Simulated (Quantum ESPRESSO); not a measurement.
# Band gap under strain: 1T-CaCl₂ monolayer

Runs of 1T-CaCl₂ monolayer, by PBEsol in Quantum ESPRESSO; each point is a run of its own.

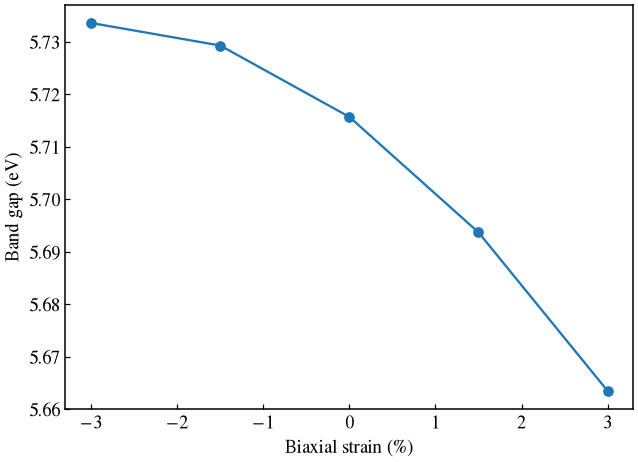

The gap is 5.72 eV in the starting cell, from which the strain counts, 5.73 eV at −3 % and 5.66 eV at +3 %. Among these cells the one at −1.5 % has the lowest energy, so the starting cell isn't quite the equilibrium of this functional. The gaps are taken between the mesh's k-points, so a finer mesh can make them a little smaller.

Values given without a source come from calculations.

Measured cost: 7.1 min on 2 MPI ranks of Arm Neoverse V1, shared host (Quantum ESPRESSO, whole script of 5 runs, PBEsol, CaCl2, k-mesh 12×12×1, cutoff 40 Ry).

[This study's Quantum ESPRESSO runs used version 7.5.]
